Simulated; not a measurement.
AlH2OCl: several calculations on one system

### Relaxation

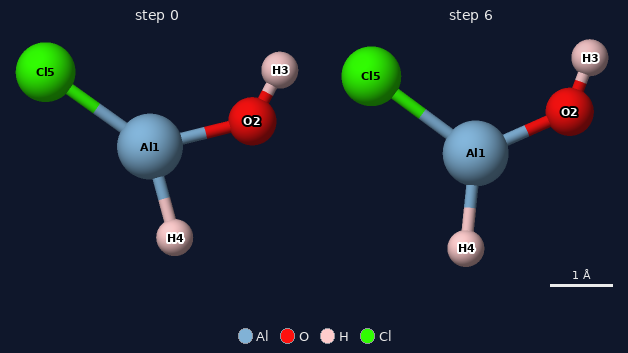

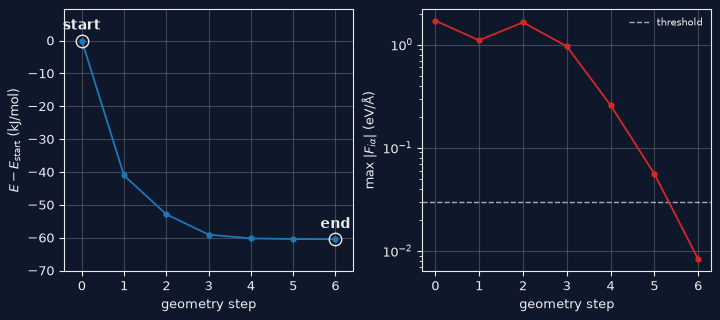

First and last geometry of a relaxation of AlH2OCl, with the history of the run. Style: ball-and-stick. Shown face on.

The run was meant to prepare an end point of a later path (reaction) calculation, from a guessed geometry; whether the relaxed structure still is that end point isn't judged here.

Level of theory: RHF/def2-SVP.

Input
```yaml
crystal:
  periodic: [false, false, false]
  atoms:
    - { symbol: Al, position_ang: [0.281527, 0.004617, -0.068337] }
    - { symbol: O, position_ang: [0.7532, -0.131755, 1.575852] }
    - { symbol: H, position_ang: [0.256296, -0.240814, 2.370989] }
    - { symbol: H, position_ang: [1.764619, 0.072066, -0.457008] }
    - { symbol: Cl, position_ang: [-1.609741, 0.014487, -0.939097] }
basis:
  gaussian: { orbitals: def2-SVP }
hamiltonian:
  xc: hf
relax:
  f_tol: 0.03
  max_steps: 50
```

Run as
```bash
dft run input.yaml --threads 1 --pin off --max-ram 2048MiB --backend cpu --events-out ev --progress --plain --runs-dir out
```

**Did the run converge, and what did it change?**

It converged. The largest move after the best rigid fit is that of H4, 0.41 Å. By element the largest moves are H 0.41 Å, Al 0.22 Å, Cl 0.20 Å, O 0.16 Å. Among the contacts that change: Al1–O2 1.716 → 1.675 Å, Al1–Cl5 2.082 → 2.106 Å, Al1–H4 1.535 → 1.556 Å. Bond angles that change, for instance: O2–Al1–H4 88.9° → 119.9°, H4–Al1–Cl5 140.5° → 120.5°, O2–Al1–Cl5 130.6° → 119.5°. After 6 geometry steps the energy has fallen by 60.5 kJ/mol. The largest force component goes from 1.7 to 0.0083 eV/Å.

```json
{"step": "0", "E − E(0), kJ/mol": "0.00", "largest force component, eV/Å": "1.7053"}
{"step": "1", "E − E(0), kJ/mol": "-41.08", "largest force component, eV/Å": "1.1001"}
{"step": "2", "E − E(0), kJ/mol": "-52.88", "largest force component, eV/Å": "1.6418"}
{"step": "3", "E − E(0), kJ/mol": "-59.06", "largest force component, eV/Å": "0.9646"}
{"step": "4", "E − E(0), kJ/mol": "-60.22", "largest force component, eV/Å": "0.2593"}
{"step": "5", "E − E(0), kJ/mol": "-60.42", "largest force component, eV/Å": "0.0559"}
{"step": "6", "E − E(0), kJ/mol": "-60.46", "largest force component, eV/Å": "0.0083"}
```

Limits of the set-up: Hartree-Fock leaves out electron correlation.

### Relaxation

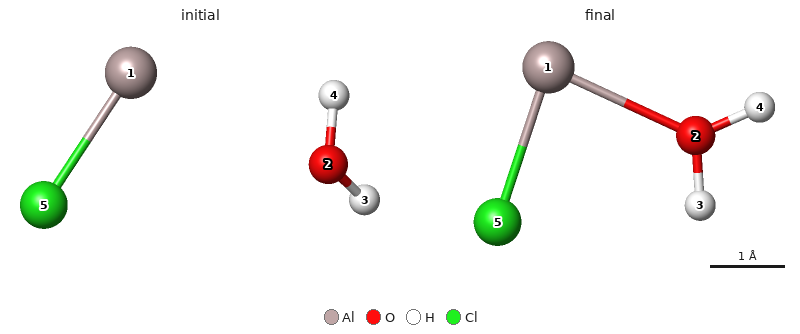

The structure of AlH2OCl before (left) and after (right) a relaxation, at one scale.

The picture is a ball-and-stick view, seen at a tilt.

The run was meant to prepare an end point of a later path (reaction) calculation, from a guessed geometry; whether the relaxed structure still is that end point isn't judged here.

Method: RHF/def2-SVP.

Input file:
```yaml
crystal:
  periodic: [false, false, false]
  atoms:
    - { symbol: Al, position_ang: [-0.153624, -0.23512, -1.233735] }
    - { symbol: O, position_ang: [1.064514, 0.236262, 1.437474] }
    - { symbol: H, position_ang: [1.01819, -0.355465, 2.176495] }
    - { symbol: H, position_ang: [1.701097, -0.15734, 0.822314] }
    - { symbol: Cl, position_ang: [-2.184277, 0.230264, -0.720148] }
basis:
  gaussian: { orbitals: def2-SVP }
hamiltonian:
  xc: hf
relax:
  f_tol: 0.03
  max_steps: 50
```

Launched with:
```bash
dft run input.yaml --threads 1 --pin off --max-ram 2048MiB --backend cpu --events-out ev --progress --plain --runs-dir out
```

**Describe what moved and what it gained.**

The energy falls by 32.5 kJ/mol in 12 accepted moves (14 points after the start). The largest force component goes from 1 to 0.0056 eV/Å. The line search rejected the trial steps at points 2, 11 of the run, counted from 0. The largest move after the best rigid fit is that of H3, 0.92 Å. Largest moves by element: H 0.92 Å, Cl 0.77 Å, O 0.66 Å, Al 0.30 Å. Some distances before and after: Al1–O2 2.973 → 2.198 Å, Al1–Cl5 2.146 → 2.212 Å, O2–H4 0.969 → 0.948 Å. New bonds form, among them: Al1–O2 (2.97 → 2.20 Å). Among the angles between lasting bonds that change: H3–O2–H4 105.9° → 110.3°.

Limits of the set-up: the start holds two separate molecules, 2.8 Å apart at their closest, whose relative position is a soft coordinate and is computed without a dispersion correction; Hartree-Fock leaves out electron correlation.

### Path

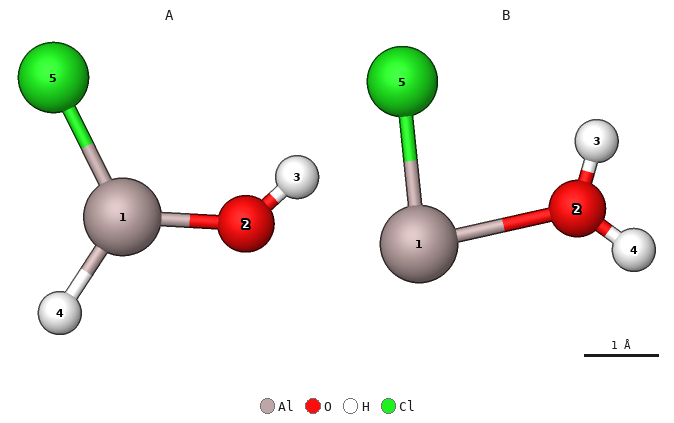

The two relaxed end points of a path for AlH2OCl. A ball-and-stick model, seen face on.

Computed with RHF/def2-SVP.

Settings: 9 movable images; climbing image; force threshold 0.03 eV/Å; iteration limit 60.

Start:
```xyz
5

Al    0.4742   -0.0073    0.0390
O     0.6448   -0.1591    1.6982
H     0.0450   -0.2449    2.4171
H     1.7357    0.1159   -0.8627
Cl   -1.4537    0.0140   -0.8092
```

End:
```xyz
5

Al    0.1255    0.0914   -1.1415
O     0.9474   -0.0695    0.8905
H     0.3437   -0.1632    1.6191
H     1.8424   -0.0760    1.2028
Cl   -1.8132   -0.0640   -0.0885
```

**What barrier does the band find between them, and by what path?**

The energy climbs by 3.94 eV to image 6 and then falls by 2.30 eV, so the end point sits at +1.64 eV. A hydrogen atom shifts from one atom to another. Breaking: Al1–H4 (1.56 → 1.71 at the top → 2.91 Å). Forming: O2–H4 (2.80 → 1.33 at the top → 0.95 Å). The band is converged. At the top, the vibrational analysis gives one imaginary mode (1981i cm⁻¹), as a transition state must have.

Energies of the converged images:

```tsv
image	path (Å)	E (eV)
0	0.00	0.000
1	0.44	0.062
2	0.89	0.085
3	1.33	0.144
4	1.77	0.911
5	2.22	2.490
6	2.66	3.937
7	3.11	2.512
8	3.55	1.855
9	4.00	1.692
10	4.45	1.638
```

The geometry at the top of the path:

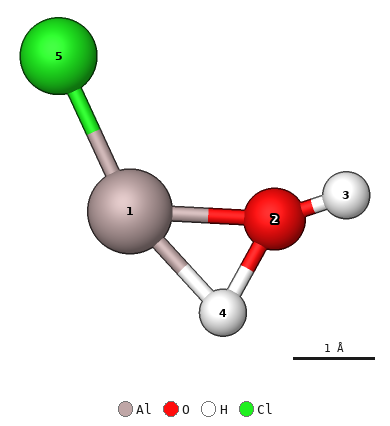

Limits of the set-up: Hartree-Fock leaves out electron correlation.

Timing: 4 timed runs behind this needed 6.3 to 90 s of wall time each, on one thread of Arm Neoverse V1. The hosts were shared with other jobs. The program was a development build.
